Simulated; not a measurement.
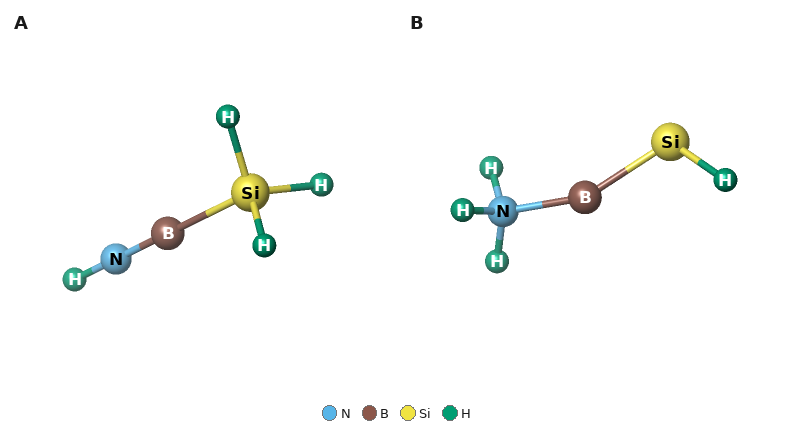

2 stationary structures of one formula. Geometries: PBE0-D4/def2-TZVP. Electronic energies: RHF-CCSD(T) (frozen core)/def2-TZVPP, without zero-point energy. No frequency run is at hand to confirm each as a minimum. Each is one conformer, not always the lowest.

Question: Rank them by energy, lowest first.

Answer: A is lowest (C3v); B lies 84.7 kcal/mol above it (Cs).

Give E(B) − E(A) in kcal/mol at these levels too: PBE-D4/def2-TZVPP; B3LYP-D4/def2-TZVPP; ωB97M-V/def2-TZVPP; PBE0-D4/def2-TZVP; r2SCAN-D4/def2-TZVPP; PBE0-D4/def2-TZVPP; RHF-CCSD(T) (frozen core)/def2-TZVPP.

| level | E(B) − E(A) (kcal/mol) |
| --- | --- |
| PBE-D4/def2-TZVPP | +79.7 |
| B3LYP-D4/def2-TZVPP | +89.0 |
| ωB97M-V/def2-TZVPP | +90.4 |
| PBE0-D4/def2-TZVP | +84.8 |
| r2SCAN-D4/def2-TZVPP | +84.7 |
| PBE0-D4/def2-TZVPP | +83.9 |
| RHF-CCSD(T) (frozen core)/def2-TZVPP | +84.7 |

Run times: 14 timed runs behind this (inputs of 7 atoms) needed 0.8 to 9.5 s of wall time each (median 1.4 s), on 2 threads of Intel Xeon 6975P-C. The hosts were shared, and the program was a development build.
